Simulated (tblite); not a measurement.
# Geometry relaxation, with input and output: C6H10FNS

- system: C6H10FNS
- method: GFN2-xTB geometry optimisation, gas phase (tblite 0.8.0)

It belongs to a series of runs on one base structure; here: constitutional isomer.

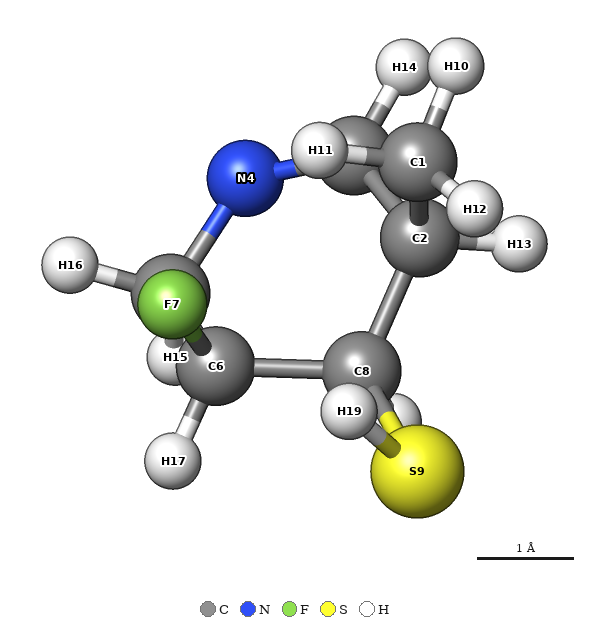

The starting structure (ball-and-stick view, seen at a tilt; atoms are numbered from 1 in the order of the input).

Results in brief:

```csv
quantity,value
outcome,converged
total energy,−784.7679 eV
hardware,"1 CPU thread, shared host"
wall time,0.81 s
peak memory,0.18 GiB
```

Input:
```
{"job": {"kind": "relax", "xc": "GFN2-xTB", "basis": "xTB"}, "charge": 0, "multiplicity": 1}
C      1.897500    -0.104800     0.476700
C      0.890200     0.371200    -0.598200
C      0.304200     1.660300    -0.101200
N     -0.916500     1.860200     0.273900
C     -1.898700     0.760300     0.268900
C     -1.322500    -0.635100     0.072400
F     -0.804100    -1.065900     1.256700
C     -0.216500    -0.600100    -0.979500
S      0.380000    -2.301900    -1.346300
H      2.599100     0.695300     0.716300
H      1.390700    -0.367400     1.414900
H      2.469900    -0.965300     0.141100
H      1.469800     0.616000    -1.477600
H      0.988000     2.525300    -0.062800
H     -2.609200     0.980800    -0.546200
H     -2.460300     0.793400     1.214600
H     -2.123100    -1.322100    -0.191400
H     -0.669700    -0.250100    -1.920200
H      0.621400    -2.641000    -0.066600
```

The first line tells a small driver script what to run in tblite; the rest is the geometry in Å.

Run as:
```bash
OMP_NUM_THREADS=1 python <driver script> task.json out
```

What the program printed:
```
step      E/eV     max force
  0    -784.61794    2.507
  1    -784.68883    2.160
  2    -784.72921    0.418
  3    -784.73946    0.317
  4    -784.75357    0.187
  5    -784.75674    0.167
  6    -784.76021    0.131
  7    -784.76176    0.098
  8    -784.76306    0.074
  9    -784.76377    0.058
 10    -784.76439    0.065
 11    -784.76494    0.072
 12    -784.76547    0.072
 13    -784.76588    0.056
 14    -784.76617    0.050
 15    -784.76640    0.041
 16    -784.76661    0.051
 17    -784.76680    0.043
 18    -784.76693    0.029
 19    -784.76703    0.020
 20    -784.76712    0.023
 21    -784.76720    0.023
 22    -784.76726    0.021
 23    -784.76733    0.022
 24    -784.76740    0.027
 25    -784.76748    0.034
 26    -784.76757    0.025
 27    -784.76763    0.021
 28    -784.76768    0.018
 29    -784.76772    0.015
 30    -784.76775    0.014
 31    -784.76779    0.014
 32    -784.76782    0.016
 33    -784.76786    0.014
 34    -784.76788    0.011
 35    -784.76790    0.009
```

Trajectory as extended XYZ (Å, eV, eV/Å), 12 of the 36 frames kept, from step=0 to step=35:
```
19
Properties=species:S:1:pos:R:3:forces:R:3 step=0 energy=-784.61794
C     1.8975   -0.1048    0.4767   -0.2650  -0.0710   0.3430
C     0.8902    0.3712   -0.5982    0.5290   0.1900   0.6840
C     0.3042    1.6603   -0.1012   -2.3560   0.5850   0.6270
N    -0.9165    1.8602    0.2739    1.5590  -0.9870  -0.4970
C    -1.8987    0.7603    0.2689    0.4350   1.0710  -0.2770
C    -1.3225   -0.6351    0.0724    0.1740   0.4490  -0.3430
F    -0.8041   -1.0659    1.2567    0.0980  -0.3660   0.6250
C    -0.2165   -0.6001   -0.9795   -0.2340  -0.1550  -0.1370
S     0.3800   -2.3019   -1.3463    0.0600   0.0420   0.2420
H     2.5991    0.6953    0.7163   -0.0780  -0.0150  -0.1710
H     1.3907   -0.3674    1.4149    0.0760   0.0470  -0.3420
H     2.4699   -0.9653    0.1411   -0.0620  -0.0090  -0.1200
H     1.4698    0.6160   -1.4776    0.2400  -0.0360  -0.4730
H     0.9880    2.5253   -0.0628   -0.5210  -0.4810   0.0530
H    -2.6092    0.9808   -0.5462    0.1810  -0.0100   0.2290
H    -2.4603    0.7934    1.2146    0.2600   0.1310  -0.1670
H    -2.1231   -1.3221   -0.1914   -0.1110  -0.3060  -0.1130
H    -0.6697   -0.2501   -1.9202    0.0930  -0.1850   0.1450
H     0.6214   -2.6410   -0.0666   -0.0770   0.1060  -0.3090
19
Properties=species:S:1:pos:R:3:forces:R:3 step=3 energy=-784.73946
C     1.8942   -0.1061    0.4837    0.0030   0.0150  -0.0080
C     0.9025    0.3788   -0.5843    0.0210  -0.0030  -0.0780
C     0.2767    1.6641   -0.0967   -0.2570  -0.1330   0.0270
N    -0.9123    1.8422    0.2726    0.1460   0.0960  -0.0120
C    -1.8841    0.7861    0.2629    0.0080  -0.0960  -0.0250
C    -1.3197   -0.6252    0.0676    0.0520  -0.0230   0.0890
F    -0.8051   -1.0759    1.2721   -0.1340  -0.0540   0.0400
C    -0.2157   -0.6019   -0.9783    0.1200   0.0370   0.0960
S     0.3818   -2.3003   -1.3413    0.0230   0.0460  -0.0480
H     2.5961    0.6944    0.7101    0.0050   0.0160  -0.0580
H     1.3899   -0.3677    1.4083   -0.0720  -0.0380   0.0060
H     2.4658   -0.9643    0.1370   -0.0720  -0.0010  -0.0730
H     1.4757    0.6139   -1.4886    0.0360  -0.0420  -0.0130
H     0.9649    2.5090   -0.0592   -0.2970  -0.0610   0.0930
H    -2.6030    0.9840   -0.5401    0.0610   0.1170   0.0190
H    -2.4471    0.8014    1.2065    0.1980   0.1780  -0.0640
H    -2.1226   -1.3289   -0.1941    0.1050   0.0160  -0.0170
H    -0.6663   -0.2569   -1.9171    0.0810  -0.1070   0.0530
H     0.6187   -2.6371   -0.0755   -0.0270   0.0370  -0.0260
19
Properties=species:S:1:pos:R:3:forces:R:3 step=6 energy=-784.76021
C     1.8922   -0.1048    0.4832    0.0050  -0.0030  -0.0190
C     0.9057    0.3783   -0.5881   -0.0020   0.0270   0.0130
C     0.2644    1.6524   -0.0984    0.0970   0.0560  -0.0260
N    -0.9158    1.8438    0.2737   -0.0560  -0.0810  -0.0430
C    -1.8795    0.7842    0.2591   -0.0330   0.0300   0.0370
C    -1.3121   -0.6262    0.0739   -0.0260  -0.0080   0.0070
F    -0.8214   -1.0846    1.2831   -0.0420  -0.0090   0.0520
C    -0.2049   -0.6031   -0.9691    0.0030  -0.0630   0.0040
S     0.3865   -2.2954   -1.3460    0.0630  -0.0460   0.0030
H     2.5966    0.6959    0.7028   -0.0100  -0.0280  -0.0050
H     1.3820   -0.3714    1.4055   -0.0050   0.0110  -0.0400
H     2.4558   -0.9645    0.1271   -0.0330  -0.0030  -0.0240
H     1.4817    0.6096   -1.4922    0.0030   0.0000   0.0160
H     0.9291    2.5039   -0.0466    0.0430   0.1180   0.0380
H    -2.5957    0.9984   -0.5392   -0.0110   0.0070  -0.0270
H    -2.4247    0.8245    1.2046   -0.0120   0.0360   0.0840
H    -2.1093   -1.3283   -0.1984    0.0190  -0.0190  -0.0530
H    -0.6557   -0.2707   -1.9092   -0.0030  -0.0100  -0.0070
H     0.6151   -2.6327   -0.0800   -0.0020  -0.0150  -0.0110
19
Properties=species:S:1:pos:R:3:forces:R:3 step=10 energy=-784.76439
C     1.8915   -0.1052    0.4799   -0.0050  -0.0050  -0.0030
C     0.9068    0.3814   -0.5884    0.0000   0.0090  -0.0100
C     0.2681    1.6582   -0.1006   -0.0280   0.0160   0.0090
N    -0.9162    1.8391    0.2673    0.0260   0.0590   0.0070
C    -1.8825    0.7843    0.2618    0.0260  -0.0090  -0.0140
C    -1.3138   -0.6287    0.0770    0.0000  -0.0090  -0.0140
F    -0.8334   -1.0874    1.2915   -0.0340  -0.0020  -0.0160
C    -0.2020   -0.6075   -0.9654   -0.0050   0.0370   0.0130
S     0.3974   -2.2994   -1.3469    0.0180   0.0440   0.0200
H     2.5970    0.6926    0.7008    0.0260  -0.0090   0.0070
H     1.3787   -0.3710    1.3997   -0.0100  -0.0040   0.0020
H     2.4489   -0.9664    0.1202   -0.0030  -0.0190  -0.0170
H     1.4839    0.6087   -1.4917    0.0030   0.0090  -0.0200
H     0.9255    2.5188   -0.0383   -0.0030  -0.0080  -0.0080
H    -2.5959    1.0016   -0.5402   -0.0160  -0.0270   0.0420
H    -2.4204    0.8353    1.2143    0.0130  -0.0030  -0.0310
H    -2.1046   -1.3324   -0.2077   -0.0140  -0.0180  -0.0140
H    -0.6534   -0.2769   -1.9070   -0.0050  -0.0180   0.0180
H     0.6146   -2.6358   -0.0808    0.0120  -0.0420   0.0270
19
Properties=species:S:1:pos:R:3:forces:R:3 step=13 energy=-784.76588
C     1.8916   -0.1061    0.4778   -0.0090   0.0090  -0.0030
C     0.9079    0.3865   -0.5889   -0.0180  -0.0110  -0.0050
C     0.2689    1.6639   -0.1013    0.0000  -0.0060   0.0040
N    -0.9157    1.8439    0.2655   -0.0150  -0.0190  -0.0010
C    -1.8798    0.7853    0.2618   -0.0100  -0.0050  -0.0110
C    -1.3164   -0.6303    0.0766    0.0270   0.0150  -0.0130
F    -0.8437   -1.0894    1.2935   -0.0110  -0.0220  -0.0110
C    -0.2006   -0.6045   -0.9615    0.0000  -0.0270  -0.0070
S     0.4064   -2.2957   -1.3427    0.0110   0.0390   0.0240
H     2.6004    0.6881    0.7008    0.0270  -0.0130   0.0070
H     1.3759   -0.3712    1.3966    0.0020  -0.0080  -0.0040
H     2.4448   -0.9695    0.1149   -0.0130   0.0030  -0.0020
H     1.4846    0.6099   -1.4943   -0.0140   0.0180   0.0020
H     0.9250    2.5250   -0.0360    0.0090  -0.0050  -0.0180
H    -2.5991    0.9981   -0.5343   -0.0220   0.0070  -0.0080
H    -2.4165    0.8387    1.2140    0.0120  -0.0110   0.0110
H    -2.1050   -1.3373   -0.2147    0.0210   0.0510   0.0080
H    -0.6543   -0.2819   -1.9045    0.0030   0.0020   0.0120
H     0.6161   -2.6441   -0.0777    0.0020  -0.0180   0.0160
19
Properties=species:S:1:pos:R:3:forces:R:3 step=16 energy=-784.76661
C     1.8910   -0.1057    0.4765    0.0080  -0.0020   0.0020
C     0.9070    0.3885   -0.5894    0.0150   0.0140   0.0130
C     0.2685    1.6657   -0.1012   -0.0040  -0.0070  -0.0060
N    -0.9167    1.8447    0.2643   -0.0070   0.0000  -0.0110
C    -1.8797    0.7853    0.2608   -0.0100   0.0100   0.0100
C    -1.3153   -0.6293    0.0755   -0.0100   0.0060   0.0140
F    -0.8497   -1.0931    1.2930    0.0160  -0.0100   0.0040
C    -0.1994   -0.6048   -0.9600    0.0140   0.0170   0.0060
S     0.4127   -2.2907   -1.3379    0.0250  -0.0450  -0.0010
H     2.6051    0.6840    0.7015   -0.0020  -0.0130  -0.0030
H     1.3747   -0.3722    1.3947    0.0030   0.0010  -0.0030
H     2.4409   -0.9706    0.1120   -0.0110   0.0020  -0.0020
H     1.4829    0.6128   -1.4952   -0.0130   0.0140   0.0050
H     0.9254    2.5267   -0.0374   -0.0060  -0.0130  -0.0110
H    -2.6033    0.9972   -0.5322   -0.0020   0.0090  -0.0060
H    -2.4130    0.8385    1.2148    0.0040  -0.0160   0.0140
H    -2.1035   -1.3336   -0.2177   -0.0160   0.0180  -0.0160
H    -0.6545   -0.2840   -1.9023    0.0030   0.0050  -0.0130
H     0.6170   -2.6502   -0.0741   -0.0080   0.0090   0.0050
19
Properties=species:S:1:pos:R:3:forces:R:3 step=19 energy=-784.76703
C     1.8913   -0.1057    0.4759    0.0010  -0.0060   0.0010
C     0.9076    0.3905   -0.5885   -0.0050  -0.0090  -0.0030
C     0.2676    1.6663   -0.1016   -0.0110   0.0040   0.0010
N    -0.9181    1.8455    0.2623   -0.0020   0.0190  -0.0010
C    -1.8808    0.7861    0.2611    0.0090  -0.0040   0.0060
C    -1.3150   -0.6282    0.0758    0.0010  -0.0110  -0.0120
F    -0.8516   -1.0963    1.2928    0.0040   0.0070  -0.0090
C    -0.1974   -0.6039   -0.9589   -0.0020  -0.0130  -0.0040
S     0.4193   -2.2918   -1.3350   -0.0020   0.0020  -0.0010
H     2.6083    0.6802    0.7018    0.0040   0.0060   0.0000
H     1.3743   -0.3727    1.3934    0.0000   0.0030   0.0070
H     2.4374   -0.9715    0.1097    0.0030  -0.0140  -0.0080
H     1.4805    0.6167   -1.4953    0.0070   0.0110   0.0000
H     0.9251    2.5266   -0.0399   -0.0100   0.0040  -0.0050
H    -2.6061    0.9977   -0.5312    0.0090   0.0010   0.0180
H    -2.4106    0.8365    1.2173   -0.0030  -0.0020   0.0050
H    -2.1045   -1.3288   -0.2214   -0.0160  -0.0040  -0.0100
H    -0.6537   -0.2849   -1.9020    0.0190  -0.0060   0.0020
H     0.6165   -2.6530   -0.0708   -0.0080   0.0110   0.0110
19
Properties=species:S:1:pos:R:3:forces:R:3 step=22 energy=-784.76726
C     1.8919   -0.1065    0.4758   -0.0020   0.0010  -0.0040
C     0.9075    0.3909   -0.5880   -0.0040   0.0020   0.0020
C     0.2661    1.6669   -0.1019    0.0090   0.0020   0.0000
N    -0.9196    1.8477    0.2612    0.0000  -0.0190   0.0090
C    -1.8802    0.7864    0.2624    0.0010  -0.0040   0.0000
C    -1.3151   -0.6286    0.0745   -0.0020   0.0050  -0.0100
F    -0.8519   -1.0974    1.2913   -0.0070  -0.0040  -0.0110
C    -0.1962   -0.6050   -0.9588    0.0000  -0.0050  -0.0060
S     0.4227   -2.2929   -1.3332   -0.0090   0.0100   0.0120
H     2.6102    0.6785    0.7017   -0.0030  -0.0050  -0.0060
H     1.3744   -0.3725    1.3935    0.0080   0.0010  -0.0010
H     2.4357   -0.9736    0.1077   -0.0010   0.0030   0.0050
H     1.4799    0.6203   -1.4949    0.0020  -0.0020   0.0110
H     0.9234    2.5270   -0.0421   -0.0020   0.0140  -0.0050
H    -2.6065    0.9984   -0.5283   -0.0060   0.0000   0.0070
H    -2.4094    0.8349    1.2193    0.0060   0.0010   0.0000
H    -2.1071   -1.3266   -0.2247    0.0090  -0.0010   0.0050
H    -0.6505   -0.2861   -1.9023    0.0080  -0.0060  -0.0140
H     0.6149   -2.6525   -0.0676   -0.0080   0.0080   0.0040
19
Properties=species:S:1:pos:R:3:forces:R:3 step=25 energy=-784.76748
C     1.8920   -0.1073    0.4751    0.0000   0.0020   0.0040
C     0.9069    0.3914   -0.5872    0.0120   0.0090   0.0010
C     0.2655    1.6678   -0.1019    0.0020  -0.0020   0.0040
N    -0.9202    1.8473    0.2616    0.0110   0.0010   0.0060
C    -1.8796    0.7857    0.2636   -0.0080   0.0030  -0.0020
C    -1.3155   -0.6284    0.0717   -0.0040   0.0010   0.0070
F    -0.8532   -1.0992    1.2878    0.0020  -0.0140   0.0030
C    -0.1951   -0.6061   -0.9598   -0.0020   0.0340  -0.0010
S     0.4245   -2.2926   -1.3297    0.0000  -0.0170   0.0000
H     2.6119    0.6763    0.7006    0.0000  -0.0010  -0.0080
H     1.3759   -0.3723    1.3937    0.0010  -0.0030   0.0030
H     2.4339   -0.9755    0.1064   -0.0020   0.0060   0.0040
H     1.4799    0.6234   -1.4927    0.0060  -0.0100  -0.0040
H     0.9212    2.5299   -0.0453   -0.0050  -0.0010  -0.0020
H    -2.6081    0.9991   -0.5242   -0.0140   0.0040  -0.0070
H    -2.4071    0.8334    1.2215    0.0080  -0.0060   0.0050
H    -2.1085   -1.3248   -0.2274    0.0030  -0.0100  -0.0060
H    -0.6458   -0.2885   -1.9051   -0.0060   0.0000  -0.0190
H     0.6117   -2.6504   -0.0632   -0.0060   0.0040   0.0100
19
Properties=species:S:1:pos:R:3:forces:R:3 step=29 energy=-784.76772
C     1.8921   -0.1077    0.4752    0.0000   0.0030   0.0000
C     0.9077    0.3930   -0.5868   -0.0030  -0.0040  -0.0070
C     0.2653    1.6687   -0.1014   -0.0020   0.0010  -0.0050
N    -0.9202    1.8471    0.2630   -0.0080   0.0000  -0.0050
C    -1.8801    0.7856    0.2649    0.0010  -0.0010   0.0030
C    -1.3162   -0.6283    0.0691    0.0030   0.0000  -0.0060
F    -0.8544   -1.1034    1.2843    0.0010  -0.0010  -0.0060
C    -0.1944   -0.6038   -0.9616    0.0010  -0.0150  -0.0030
S     0.4258   -2.2937   -1.3253   -0.0040   0.0080   0.0070
H     2.6140    0.6744    0.6981    0.0030   0.0050   0.0020
H     1.3774   -0.3724    1.3948   -0.0020   0.0040   0.0000
H     2.4318   -0.9767    0.1057    0.0010   0.0000   0.0020
H     1.4815    0.6249   -1.4916    0.0070  -0.0060  -0.0060
H     0.9184    2.5329   -0.0486    0.0050  -0.0030   0.0070
H    -2.6116    1.0007   -0.5203    0.0030   0.0030   0.0070
H    -2.4034    0.8306    1.2250   -0.0010  -0.0030   0.0050
H    -2.1089   -1.3246   -0.2317    0.0070   0.0000  -0.0090
H    -0.6417   -0.2908   -1.9106   -0.0060   0.0080   0.0100
H     0.6072   -2.6474   -0.0566   -0.0050   0.0020   0.0040
19
Properties=species:S:1:pos:R:3:forces:R:3 step=32 energy=-784.76782
C     1.8921   -0.1073    0.4753   -0.0010   0.0030  -0.0070
C     0.9080    0.3933   -0.5878    0.0010   0.0020   0.0040
C     0.2647    1.6690   -0.1019    0.0040  -0.0030  -0.0100
N    -0.9209    1.8474    0.2629    0.0070  -0.0120  -0.0010
C    -1.8804    0.7853    0.2659    0.0040  -0.0050   0.0000
C    -1.3162   -0.6283    0.0673   -0.0010   0.0020  -0.0020
F    -0.8546   -1.1057    1.2818   -0.0020   0.0020  -0.0050
C    -0.1940   -0.6039   -0.9628    0.0050   0.0070   0.0050
S     0.4257   -2.2938   -1.3225    0.0020  -0.0060   0.0000
H     2.6154    0.6745    0.6971   -0.0080  -0.0030   0.0020
H     1.3776   -0.3717    1.3954    0.0020   0.0120  -0.0100
H     2.4310   -0.9770    0.1059   -0.0010   0.0050   0.0050
H     1.4836    0.6242   -1.4924   -0.0080  -0.0030   0.0090
H     0.9179    2.5332   -0.0487    0.0020  -0.0050   0.0050
H    -2.6131    1.0021   -0.5177    0.0000  -0.0030   0.0090
H    -2.4017    0.8285    1.2275    0.0030  -0.0010  -0.0040
H    -2.1078   -1.3249   -0.2356    0.0010   0.0040  -0.0050
H    -0.6412   -0.2902   -1.9116   -0.0020   0.0020   0.0060
H     0.6040   -2.6455   -0.0526   -0.0060   0.0030   0.0000
19
Properties=species:S:1:pos:R:3:forces:R:3 step=35 energy=-784.76790
C     1.8921   -0.1066    0.4747    0.0010   0.0000   0.0020
C     0.9083    0.3936   -0.5882    0.0020  -0.0020  -0.0010
C     0.2647    1.6690   -0.1034    0.0030  -0.0020   0.0050
N    -0.9207    1.8464    0.2626    0.0060   0.0020   0.0030
C    -1.8800    0.7846    0.2667    0.0020   0.0000  -0.0030
C    -1.3162   -0.6283    0.0656    0.0010  -0.0040   0.0030
F    -0.8552   -1.1075    1.2794   -0.0020  -0.0030   0.0060
C    -0.1933   -0.6034   -0.9633   -0.0010   0.0010   0.0000
S     0.4261   -2.2942   -1.3201    0.0020  -0.0010  -0.0050
H     2.6157    0.6744    0.6965   -0.0010   0.0060   0.0000
H     1.3778   -0.3697    1.3949   -0.0060   0.0060   0.0010
H     2.4303   -0.9770    0.1063    0.0020  -0.0010   0.0010
H     1.4844    0.6235   -1.4922   -0.0030   0.0030  -0.0040
H     0.9177    2.5332   -0.0484    0.0020  -0.0010  -0.0010
H    -2.6145    1.0028   -0.5145   -0.0050  -0.0040   0.0000
H    -2.3998    0.8267    1.2292    0.0060   0.0000  -0.0010
H    -2.1071   -1.3246   -0.2394   -0.0050   0.0020  -0.0020
H    -0.6409   -0.2897   -1.9117    0.0020  -0.0010  -0.0030
H     0.6007   -2.6437   -0.0492   -0.0040   0.0010  -0.0010
```

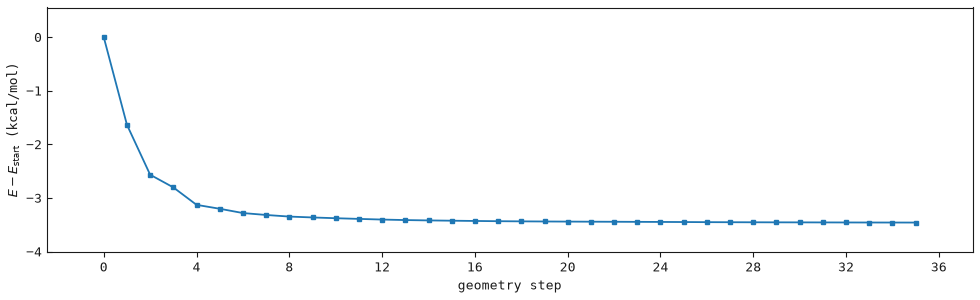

Progress of the relaxation, step by step (steps are counted from 0).

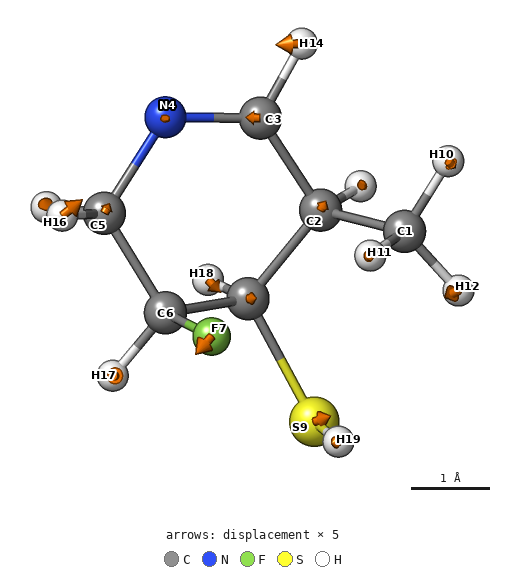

The starting structure with the displacements as orange arrows, magnified 5 times (ball-and-stick view, seen on its broad side). The two geometries are laid on each other by the best rigid fit. The largest move after the best rigid fit is that of H14, 0.072 Å. Largest moves by element: H 0.072 Å, F 0.070 Å, S 0.054 Å, C 0.040 Å, N 0.018 Å. Distances before and after: N4–C5 1.475 → 1.431 Å, C3–N4 1.293 → 1.253 Å, C6–F7 1.363 → 1.384 Å, C3–H14 1.103 → 1.085 Å. Among the angles that change: C1–C2–C3 106.8° → 109.1°, C1–C2–C8 116.8° → 114.8°. The energy falls by 3.46 kcal/mol in 35 geometry steps. The largest force component goes from 2.4 to 0.006 eV/Å. (Atoms are counted from 1 in the order of the input.)

Hardware: one thread of AMD EPYC. The machine was shared with other jobs.
